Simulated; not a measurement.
**Geometry relaxation, with input and output: Re**

Re (2 atoms in the cell), computed with DFT, PBEsol, PAW with the program's default frozen-core files, scalar-relativistic, no spin polarisation.

Its volume is 0.40 times that of the source entry. It belongs to a series of runs on one base structure; here: shape and atoms relaxed at 0.4 of the volume. Figures and captions count atoms from 1; the log counts them from 0 in places.

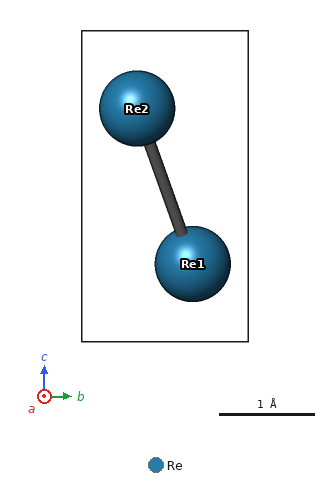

**Figure 1.** The starting structure (ball-and-stick view of the cell of the calculation, along the a axis; atoms are numbered from 1 in the order of the input). An atom can appear more than once, as a periodic image.

The input:
```yaml
crystal:
  lattice:
    - [2.0266540002, 0.0, 0.0]
    - [-1.0133270001, 1.7551338489, 0.0]
    - [0.0, 0.0, 3.273445283]
  atoms:
    - { symbol: Re, position: [0.3333333333, 0.6666666667, 0.25] }
    - { symbol: Re, position: [0.6666666667, 0.3333333333, 0.75] }
kpoints:
  mp_grid: { grid: [18, 18, 10] }
scf:
  occupations: { method: fermi_dirac, width: 0.05 }
hamiltonian:
  xc: pbesol
  pseudopotentials: { kind: paw }
output:
  forces: true
  stress: true
relax:
  f_tol: 0.005
  max_steps: 30
  cell: { stress_tol: 0.75, fix: [volume] }
```

Machine: 1 thread of Arm Neoverse V1, 112 GiB of memory available, shared host.

Command:
```bash
dft run input.yaml --threads 1 --pin off --max-ram 2048MiB --backend cpu --events-out ev --progress --plain --runs-dir out
```

Output:
```
Engine: dft, aarch64-unknown-linux-gnu
Pseudopotentials: kind: paw
Pseudopotential: Re, paw, valence charge 15, recommended cutoff 420 eV (normal), Re.paw
Functional definition: PBEsol
  exchange = pbesol_x
  correlation = pbesol_c
Crystal: 2 atoms, lattice volume = 11.644 Å³
Basis set: ecut = 420 eV, 245 PW (Γ), exchange–correlation on 30×30×48 points (8 copies of the dense FFT grid, shifted against one another)
Bands: 19, of which v1, the nominal top of the filled ones, is band 15 counted from 1 (14 counted from 0)
Symmetry: 24 space group operations
Space group: P63/mmc (ITA 194), of the structure as read, at distance tolerance 2.3e-5 Å
k-points: 222 of 3240
Non-local potential: Re, projectors of the file, l = 0: 3, l = 1: 2, l = 2: 2, l = 3: 1
PAW form: soft (Blöchl's): semilocal exchange-correlation on the pseudo side does not see the compensation charge
PAW frozen core: Re, regenerated for the run's functional, and the local potential with it (the file was generated under x = pbe(κ = 0.804, μ = 0.2195149727645171), c = pbe(β = 0.06672455060314922))
PAW one-centre angular grid: Re, 590 points (default); XC on 64 Gauss nodes
Initial density: superposition of atomic densities (neutral atoms: chi_scale 0, normalization atom), corrected by the library's trained network
Initial wavefunctions: pseudopotential atomic-orbital guess
Functional: x = pbesol(κ = 0.804, μ = 0.12345679012345678), c = pbesol(β = 0.046)
SCF iter   1: F=—  HF=-21436.885615 eV  |F-HF|=—  |Δ(HF+E_count)|=         —  Δρ=1.05e0  dr2=5.67e1  ethr=1.77e-3  ⟨swp⟩=7.0  Hψ=25350  notcnv=0
preconditioner: auto → none  [metal: Δε(μ)=0.034 eV  Ē_g=30.961 eV  σ=0.050 eV  W_gap=0.17  n_scr=2 (ndim 8)  ℏωp=51.9 eV  f_vac=0.000  D(μ)=0.80/eV (n_scr^D=2)  sad-step TF]
SCF iter   2: F=—  HF=-21424.977592 eV  |F-HF|=—  |Δ(HF+E_count)|=    1.19e1  Δρ=6.19e-1  dr2=2.01e1  ethr=1.77e-3  ⟨swp⟩=3.8  Hψ=12629  notcnv=0  defer=53
SCF iter   3: F=—  HF=-21415.535937 eV  |F-HF|=—  |Δ(HF+E_count)|=    9.44e0  Δρ=3.20e-2  dr2=4.53e-2  ethr=1.77e-3  ⟨swp⟩=4.3  Hψ=13089  notcnv=0  defer=53
SCF iter   4: F=—  HF=-21415.628322 eV  |F-HF|=—  |Δ(HF+E_count)|=   9.24e-2  Δρ=5.32e-3  dr2=8.26e-4  ethr=1.51e-4  ⟨swp⟩=3.0  Hψ=9677  notcnv=0  defer=52
SCF iter   5: F=—  HF=-21415.628345 eV  |F-HF|=—  |Δ(HF+E_count)|=   2.27e-5  Δρ=7.18e-4  dr2=3.00e-5  ethr=2.75e-6  ⟨swp⟩=2.5  Hψ=7097  notcnv=0  defer=52
SCF iter   6: F=—  HF=-21415.628337 eV  |F-HF|=—  |Δ(HF+E_count)|=   8.25e-6  Δρ=5.32e-5  dr2=1.43e-7  ethr=9.99e-8  ⟨swp⟩=2.3  Hψ=7068  notcnv=0  defer=52
SCF iter   7: F=-21415.628337 eV  HF=-21415.628337 eV  |F-HF|=2.55e-9  |Δ(HF+E_count)|=   5.50e-8  Δρ=9.86e-6  dr2=4.25e-9  ethr=3.33e-10  ⟨swp⟩=5.0  Hψ=16517  notcnv=0
SCF 1 converged in 7 iterations: F = -21415.628337 eV  dr2 = 4.25e-9
  greatest PAW one-centre occupation: 1.018 electrons in one spin orbital (limit 2), on the Re atom at site 1 (counted from 0), in its partial waves of l = 1
relax step   1: F+E_penalty+E_count = -21415.62833683 eV  Δ(F+E_penalty+E_count) = +0.000e0 eV  max|allowed force component| = 4.626e-18 eV/Å  Δτ_max = 0.0000 Å  P = +2373.950 GPa  Ω = 11.644 Å³  fix = [volume]  reactions: volume +2373.950 GPa  (7 SCF iters, dr2 threshold 1.00e-7 eV, accepted)
Initial density: handed on by an earlier stage of this run
Initial wavefunctions: those handed on with the density
iter 1 solved again at ethr=1.01e-6 eV; its pass at ethr=3.10e-3 eV (dr2=3.04e-4 eV) is discarded
SCF iter   1: F=—  HF=-21415.628287 eV  |F-HF|=—  |Δ(HF+E_count)|=         —  Δρ=2.20e-3  dr2=2.80e-4  ethr=1.01e-6  ⟨swp⟩=2.5  Hψ=28197  notcnv=0
preconditioner: auto → none  [metal: Δε(μ)=0.007 eV  Ē_g=34.301 eV  σ=0.050 eV  W_gap=0.03  n_scr=2 (ndim 8)  ℏωp=55.5 eV  f_vac=0.000  D(μ)=0.53/eV (n_scr^D=2)]
SCF iter   2: F=—  HF=-21415.628168 eV  |F-HF|=—  |Δ(HF+E_count)|=   1.19e-4  Δρ=8.33e-4  dr2=3.05e-5  ethr=9.34e-7  ⟨swp⟩=2.4  Hψ=7009  notcnv=0
SCF iter   3: F=—  HF=-21415.628167 eV  |F-HF|=—  |Δ(HF+E_count)|=   1.60e-6  Δρ=1.22e-4  dr2=3.12e-7  ethr=1.02e-7  ⟨swp⟩=2.5  Hψ=6837  notcnv=0
iter 4 did not close the SCF: its close was put off for the readings that it lacked (scf_convergence_deferred on its scf_iter line)
SCF iter   4: F=-21415.628167 eV  HF=-21415.628167 eV  |F-HF|=1.82e-11  |Δ(HF+E_count)|=   4.22e-8  Δρ=3.01e-6  dr2=2.22e-10  ethr=1.04e-9  ⟨swp⟩=2.1  Hψ=6080  notcnv=0
iter 5 did not close the SCF: its close was put off for the readings that it lacked (scf_convergence_deferred on its scf_iter line)
SCF iter   5: F=-21415.628167 eV  HF=-21415.628167 eV  |F-HF|=3.64e-12  |Δ(HF+E_count)|=  2.07e-10  Δρ=6.93e-7  dr2=8.41e-12  ethr=1.00e-12  ⟨swp⟩=2.7  Hψ=8116  notcnv=0
SCF iter   6: F=-21415.628167 eV  HF=-21415.628167 eV  |F-HF|=7.28e-12  |Δ(HF+E_count)|=  3.64e-12  Δρ=8.10e-8  dr2=3.56e-13  ethr=1.00e-12  ⟨swp⟩=1.0  Hψ=9329  notcnv=0
SCF 2 converged in 6 iterations: F = -21415.628167 eV  dr2 = 3.56e-13
relax step   2: F+E_penalty+E_count = -21415.62816661 eV  Δ(F+E_penalty+E_count) = +1.702e-4 eV  max|allowed force component| = 3.469e-17 eV/Å  Δτ_max = 0.0000 Å  P = +2372.180 GPa  Ω = 11.644 Å³  energy of the carried Pulay correction = -9.433e-6 eV  fix = [volume]  (6 SCF iters, dr2 threshold 2.00e-7 eV, rejected (line search))
iter 1 solved again at ethr=3.40e-7 eV; its pass at ethr=3.10e-3 eV (dr2=1.02e-4 eV) is discarded
SCF iter   1: F=—  HF=-21415.636544 eV  |F-HF|=—  |Δ(HF+E_count)|=         —  Δρ=1.35e-3  dr2=1.04e-4  ethr=3.40e-7  ⟨swp⟩=2.3  Hψ=26481  notcnv=0
preconditioner: auto → none  [metal: Δε(μ)=0.028 eV  Ē_g=34.299 eV  σ=0.050 eV  W_gap=0.14  n_scr=2 (ndim 8)  ℏωp=55.5 eV  f_vac=0.000  D(μ)=0.76/eV (n_scr^D=2)]
SCF iter   2: F=—  HF=-21415.636501 eV  |F-HF|=—  |Δ(HF+E_count)|=   4.30e-5  Δρ=5.09e-4  dr2=1.12e-5  ethr=3.40e-7  ⟨swp⟩=2.3  Hψ=7042  notcnv=0
SCF iter   3: F=—  HF=-21415.636504 eV  |F-HF|=—  |Δ(HF+E_count)|=   3.32e-6  Δρ=7.41e-5  dr2=1.20e-7  ethr=3.75e-8  ⟨swp⟩=2.6  Hψ=6945  notcnv=0
SCF iter   4: F=—  HF=-21415.636504 eV  |F-HF|=—  |Δ(HF+E_count)|=   4.38e-8  Δρ=1.98e-6  dr2=8.22e-11  ethr=3.99e-10  ⟨swp⟩=2.0  Hψ=6160  notcnv=0
iter 5 did not close the SCF: its close was put off for the readings that it lacked (scf_convergence_deferred on its scf_iter line)
SCF iter   5: F=-21415.636504 eV  HF=-21415.636504 eV  |F-HF|=1.46e-11  |Δ(HF+E_count)|=  1.35e-10  Δρ=4.03e-7  dr2=2.73e-12  ethr=1.00e-12  ⟨swp⟩=2.1  Hψ=6512  notcnv=0
SCF iter   6: F=-21415.636504 eV  HF=-21415.636504 eV  |F-HF|=3.64e-12  |Δ(HF+E_count)|=  3.64e-12  Δρ=4.93e-8  dr2=1.02e-13  ethr=1.00e-12  ⟨swp⟩=1.9  Hψ=10534  notcnv=0
SCF 3 converged in 6 iterations: F = -21415.636504 eV  dr2 = 1.02e-13
relax step   3: F+E_penalty+E_count = -21415.63650444 eV  Δ(F+E_penalty+E_count) = -8.168e-3 eV  max|allowed force component| = 9.252e-17 eV/Å  Δτ_max = 0.0000 Å  P = +2372.321 GPa  Ω = 11.644 Å³  energy of the carried Pulay correction = -4.531e-6 eV  fix = [volume]  reactions: volume +2372.321 GPa  (6 SCF iters, accepted)
iter 1 solved again at ethr=5.91e-10 eV; its pass at ethr=3.10e-3 eV (dr2=1.77e-7 eV) is discarded
SCF iter   1: F=—  HF=-21415.636515 eV  |F-HF|=—  |Δ(HF+E_count)|=         —  Δρ=5.40e-5  dr2=1.45e-7  ethr=5.91e-10  ⟨swp⟩=3.2  Hψ=25501  notcnv=0
preconditioner: auto → none  [metal: Δε(μ)=0.025 eV  Ē_g=34.299 eV  σ=0.050 eV  W_gap=0.12  n_scr=2 (ndim 8)  ℏωp=55.5 eV  f_vac=0.000  D(μ)=0.76/eV (n_scr^D=2)]
iter 2 did not close the SCF: its close was put off for the readings that it lacked (scf_convergence_deferred on its scf_iter line)
SCF iter   2: F=-21415.636524 eV  HF=-21415.636524 eV  |F-HF|=8.57e-9  |Δ(HF+E_count)|=   9.01e-6  Δρ=2.17e-5  dr2=1.69e-8  ethr=4.84e-10  ⟨swp⟩=2.3  Hψ=6884  notcnv=0
iter 3 did not close the SCF: its close was put off for the readings that it lacked (scf_convergence_deferred on its scf_iter line)
SCF iter   3: F=-21415.636524 eV  HF=-21415.636524 eV  |F-HF|=4.37e-11  |Δ(HF+E_count)|=   6.46e-9  Δρ=3.26e-6  dr2=2.17e-10  ethr=5.63e-11  ⟨swp⟩=2.6  Hψ=6911  notcnv=0
iter 4 did not close the SCF: its close was put off for the readings that it lacked (scf_convergence_deferred on its scf_iter line)
SCF iter   4: F=-21415.636524 eV  HF=-21415.636524 eV  |F-HF|=3.64e-12  |Δ(HF+E_count)|=  4.00e-11  Δρ=9.01e-8  dr2=1.99e-13  ethr=1.00e-12  ⟨swp⟩=1.3  Hψ=4689  notcnv=0
iter 5 did not close the SCF: its close was put off for the readings that it lacked (scf_convergence_deferred on its scf_iter line)
SCF iter   5: F=-21415.636524 eV  HF=-21415.636524 eV  |F-HF|=3.64e-12  |Δ(HF+E_count)|=    0.00e0  Δρ=2.02e-8  dr2=9.07e-15  ethr=1.00e-12  ⟨swp⟩=1.0  Hψ=4218  notcnv=0
SCF iter   6: F=-21415.636524 eV  HF=-21415.636524 eV  |F-HF|=2.18e-11  |Δ(HF+E_count)|=    0.00e0  Δρ=6.61e-9  dr2=2.13e-15  ethr=1.00e-12  ⟨swp⟩=1.0  Hψ=9335  notcnv=0
SCF 4 converged in 6 iterations: F = -21415.636524 eV  dr2 = 2.13e-15
relax step   4: F+E_penalty+E_count = -21415.63652363 eV  Δ(F+E_penalty+E_count) = -1.918e-5 eV  max|allowed force component| = 3.978e-16 eV/Å  Δτ_max = 0.0000 Å  P = +2372.273 GPa  Ω = 11.644 Å³  energy of the carried Pulay correction = -4.762e-6 eV  fix = [volume]  reactions: volume +2372.273 GPa  (6 SCF iters, dr2 threshold 2.00e-7 eV, accepted)
Initial wavefunctions: pseudopotential atomic-orbital guess (no wavefunctions were taken with the density)
iter 1 solved again at ethr=1.60e-9 eV; its pass at ethr=3.10e-3 eV (dr2=4.81e-7 eV) is discarded
SCF iter   1: F=—  HF=-21415.636536 eV  |F-HF|=—  |Δ(HF+E_count)|=         —  Δρ=4.27e-5  dr2=2.44e-8  ethr=1.60e-9  ⟨swp⟩=4.7  Hψ=38294  notcnv=0
SCF iter   2: F=—  HF=-21415.636545 eV  |F-HF|=—  |Δ(HF+E_count)|=   9.04e-6  Δρ=2.03e-5  dr2=5.04e-9  ethr=8.12e-11  ⟨swp⟩=1.7  Hψ=4879  notcnv=0
iter 3 did not close the SCF: its close was put off for the readings that it lacked (scf_convergence_deferred on its scf_iter line)
SCF iter   3: F=-21415.636545 eV  HF=-21415.636545 eV  |F-HF|=1.46e-11  |Δ(HF+E_count)|=  6.55e-11  Δρ=1.13e-6  dr2=1.40e-11  ethr=1.68e-11  ⟨swp⟩=1.5  Hψ=5541  notcnv=0
iter 4 did not close the SCF: its close was put off for the readings that it lacked (scf_convergence_deferred on its scf_iter line)
SCF iter   4: F=-21415.636545 eV  HF=-21415.636545 eV  |F-HF|=3.64e-12  |Δ(HF+E_count)|=  3.27e-11  Δρ=9.24e-8  dr2=1.53e-13  ethr=1.00e-12  ⟨swp⟩=1.2  Hψ=4317  notcnv=0
iter 5 did not close the SCF: its close was put off for the readings that it lacked (scf_convergence_deferred on its scf_iter line)
SCF iter   5: F=-21415.636545 eV  HF=-21415.636545 eV  |F-HF|=7.28e-12  |Δ(HF+E_count)|=  3.64e-12  Δρ=9.22e-9  dr2=2.30e-15  ethr=1.00e-12  ⟨swp⟩=1.0  Hψ=4220  notcnv=0
iter 6 did not close the SCF: its close was put off for the readings that it lacked (scf_convergence_deferred on its scf_iter line)
SCF iter   6: F=-21415.636545 eV  HF=-21415.636545 eV  |F-HF|=3.64e-12  |Δ(HF+E_count)|=  3.64e-12  Δρ=1.36e-9  dr2=6.41e-17  ethr=1.00e-12  ⟨swp⟩=1.0  Hψ=4219  notcnv=0
SCF iter   7: F=-21415.636545 eV  HF=-21415.636545 eV  |F-HF|=1.09e-11  |Δ(HF+E_count)|=  7.28e-12  Δρ=5.87e-10  dr2=1.19e-17  ethr=1.00e-12  ⟨swp⟩=1.8  Hψ=9968  notcnv=0
SCF 5 converged in 7 iterations: F = -21415.636545 eV  dr2 = 1.19e-17
relax step   5: F+E_penalty+E_count = -21415.63654495 eV  Δ(F+E_penalty+E_count) = -2.132e-5 eV  max|allowed force component| = 4.071e-16 eV/Å  Δτ_max = 0.0000 Å  P = +2372.276 GPa  Ω = 11.644 Å³  fix = [volume]  reactions: volume +2372.276 GPa  stress off target by 2.81e-2 GPa on what of the cell is left free  SCF on the basis re-selected at this cell (its energy is not comparable with the rows above)  (7 SCF iters)
```

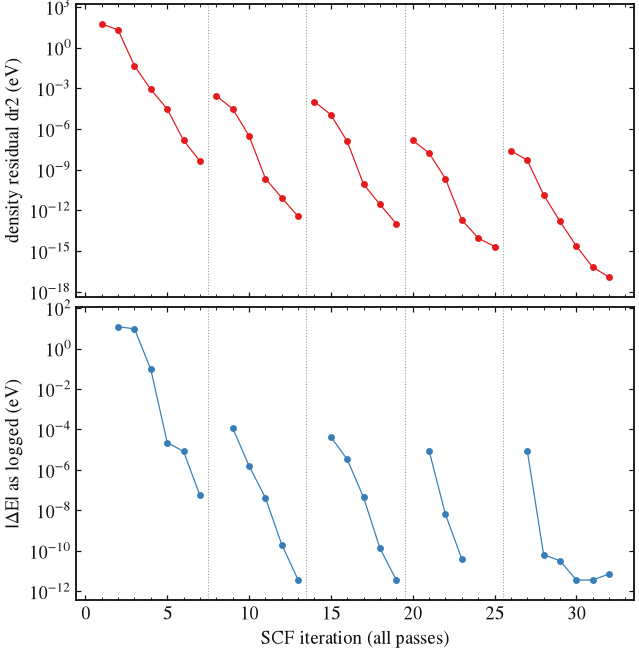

**Figure 2.** Convergence of the self-consistent field: density residual dr2 and size of the energy change against the SCF iteration. The dotted lines part the SCF passes of the relaxation: geometry steps, rejected trials and re-solves on a re-selected basis. The 5 passes take 6 to 7 iterations each, 32 in all.

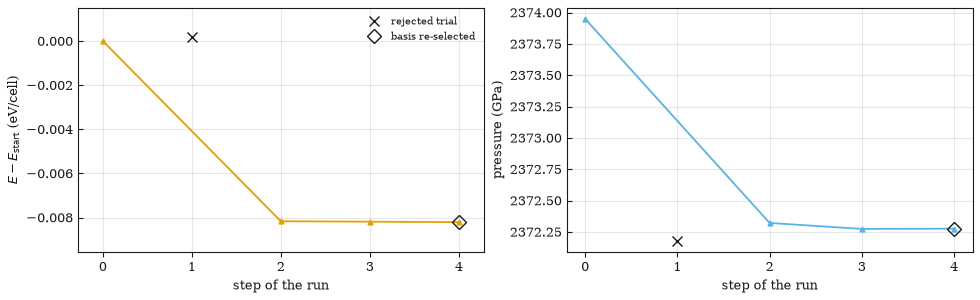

**Figure 3.** Progress of the relaxation, step by step (the first geometry is step 0 here and step 1 in the log).

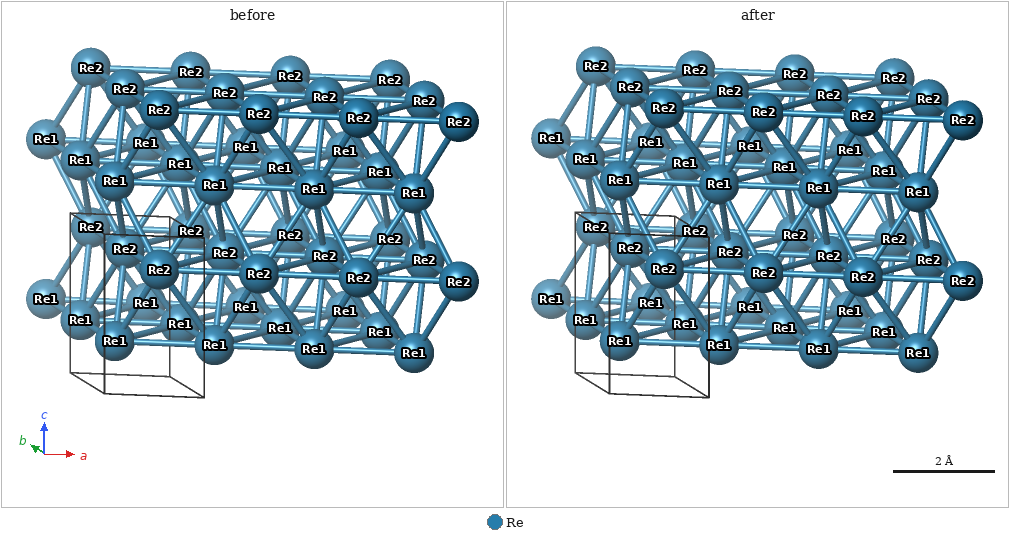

**Figure 4.** Before (left) and after (right) the relaxation, at one scale (ball-and-stick view of the cell of the calculation, repeated 4 × 3 × 2, seen slightly off an axis). The energy falls by 8.2 meV per cell of the calculation in 3 geometry steps. All forces vanish by symmetry, so only the cell relaxes. The pressure goes from 2373.95 to 2372.28 GPa. The line search rejected the trial step at point 1 (counted from 0) and went back. No atom moves by more than 0.005 Å relative to the cell. The drawn cell changes at constant volume: a = b 2.027 → 2.021 Å (−0.3 %), c 3.273 → 3.291 Å (+0.5 %). Among the contacts that change: Re1–Re1 2.027 → 2.021 Å, Re1–Re2 2.012 → 2.017 Å. The space group stays P6_3/mmc (No. 194). A last SCF at the same geometry on a re-selected plane-wave basis shifts the energy by next to nothing (0.0 meV per cell of the calculation). (Atoms are counted from 1 in the order of the input.)

```
basis re-selected at this cell: Δ(F+E_penalty+E_count) = -2.132e-5 eV, ΔP = +0.002 GPa vs the last step (what re-selecting the basis moved, of the pressure what is left beyond the Pulay correction that the steps carried, after the strain that the cell walked since its last selection, with what the two solves' SCF thresholds leave and, on support functions, any second-order correction that the steps lacked; it is no measure of the basis error at this ecutwfc). This SCF's stress stands 2.81e-2 GPa from its target on what of the cell is left free (relax.cell.stress_tol is 7.50e-1 GPa) and its largest allowed force component is 4.07e-16 eV/Å (relax.f_tol is 5.00e-3 eV/Å): within both
SCF converged after 7 iterations
Free energy (F): -21415.636545 eV
Harris-Foulkes:  -21415.636545 eV  (|F-HF|=1.09e-11)
Internal energy: -21415.630496 eV  (E = F + TS)
E sigma→0 (E₀):  -21415.633521 eV
Entropy (-TS):   -0.006049 eV (-3.024 meV/atom)
Fermi energy:    65.006448 eV
--- Per-component energies (eV) ---
  E_band       = 925.918797
  E_kinetic    = 1325.835058
  E_local      = 82.317938  (includes V_loc(G=0)·N_el)
  E_nonlocal   = 132.982128
  E_hartree    = 197.757087
  E_xc         = -862.358470
  E_vxc        = -683.474114  (∫ρ·V_xc dr)
  E_paw        = -17091.066673  (= ΣΔE_a)
  E_vpaw       = -327.256243  (= ΣTr[D̂ρ^β])
  E_aug_tail   = -0.000145  (compensation charges beyond the density's cutoff)
  E_ewald      = -5201.563943
  E_core_change = 0.466523  (= ΣΔE_core)
  E_smearing   = -0.006049  (= −TS)
  E_closure    = 0.000000  (closes the sum)
  Σ components = -21415.636545   (vs F -21415.636545, Δ=0.00e0)
--- Forces (eV/Å), atoms counted from 1 ---
  atom   1  Re    -0.00000000     0.00000000     0.00000000
  atom   2  Re     0.00000000    -0.00000000    -0.00000000
  max |Σ_I F_I| component: 3.70e-17 eV/Å
--- Stress (GPa, compression-positive) ---
     2372.261610       0.000000      -0.000000
        0.000000    2372.261610       0.000000
       -0.000000       0.000000    2372.303716
  P = ⅓ Tr σ = 2372.2756 GPa (23722.756 kbar)
--- Relaxed structure (4 steps of the walk, 3 accepted, 1 SCFs on fresh bases) ---
  F+E_penalty+E_count = -21415.63654495 eV   max|allowed force component| = 4.071e-16 eV/Å   (the final SCF, on the basis selected at the relaxed cell)
  cell:  # Å, volume = 11.6438 Å³
    - [2.021277147010048, 0.0, 0.0]
    - [-1.010638573505024, 1.750477357399635, 0.0]
    - [0.0, 0.0, 3.290884004898077]
  atoms:
    - { symbol: Re, position: [0.3333333333333333, 0.6666666666666666, 0.25000000000000006] }
    - { symbol: Re, position: [0.6666666666666666, 0.3333333333333333, 0.7500000000000001] }
```

Trajectory as extended XYZ (Å, eV, eV/Å), 5 frames, from step=1 to step=5:
```
2
Lattice="2.0267 0.0000 0.0000 -1.0133 1.7551 0.0000 0.0000 0.0000 3.2734" Properties=species:S:1:pos:R:3:forces:R:3 step=1 energy=-21415.62834 pressure_GPa=2373.95
Re    0.0000    1.1701    0.8184    0.0000   0.0000   0.0000
Re    1.0133    0.5850    2.4551    0.0000   0.0000   0.0000
2
Lattice="2.0160 0.0000 0.0000 -1.0080 1.7459 0.0000 0.0000 0.0000 3.3080" Properties=species:S:1:pos:R:3:forces:R:3 step=2 energy=-21415.62817 pressure_GPa=2372.18 accepted=F
Re    0.0000    1.1640    0.8270    0.0000   0.0000   0.0000
Re    1.0080    0.5820    2.4810    0.0000   0.0000   0.0000
2
Lattice="2.0215 0.0000 0.0000 -1.0108 1.7507 0.0000 0.0000 0.0000 3.2900" Properties=species:S:1:pos:R:3:forces:R:3 step=3 energy=-21415.63650 pressure_GPa=2372.32
Re    0.0000    1.1671    0.8225    0.0000   0.0000   0.0000
Re    1.0108    0.5836    2.4675    0.0000   0.0000   0.0000
2
Lattice="2.0213 0.0000 0.0000 -1.0106 1.7505 0.0000 0.0000 0.0000 3.2909" Properties=species:S:1:pos:R:3:forces:R:3 step=4 energy=-21415.63652 pressure_GPa=2372.27
Re    0.0000    1.1670    0.8227    0.0000   0.0000   0.0000
Re    1.0106    0.5835    2.4682    0.0000   0.0000   0.0000
2
Lattice="2.0213 0.0000 0.0000 -1.0106 1.7505 0.0000 0.0000 0.0000 3.2909" Properties=species:S:1:pos:R:3:forces:R:3 step=5 energy=-21415.63655 pressure_GPa=2372.28
Re    0.0000    1.1670    0.8227    0.0000   0.0000   0.0000
Re    1.0106    0.5835    2.4682    0.0000   0.0000   0.0000
```

Key numbers:

- outcome: converged
- space group (tolerance 0.01 Å): P6₃/mmc (194)
- electrons treated: 30
- free energy: −21415.6365 eV
- Fermi energy: 65.006 eV
- pressure: 2372.28 GPa
- final volume: 11.64 Å³
- largest force (length of the vector) at the end: under 0.001 eV/Å
- final cell: a = 2.021 Å, b = 2.021 Å, c = 3.291 Å, α = 90.00°, β = 90.00°, γ = 120.00°
- wall time: 15 s
- peak memory: 0.33 GiB

Spin–orbit coupling is left out, which matters for Re. The cell is under a pressure of 2372 GPa at this level, so it is not at its equilibrium volume.
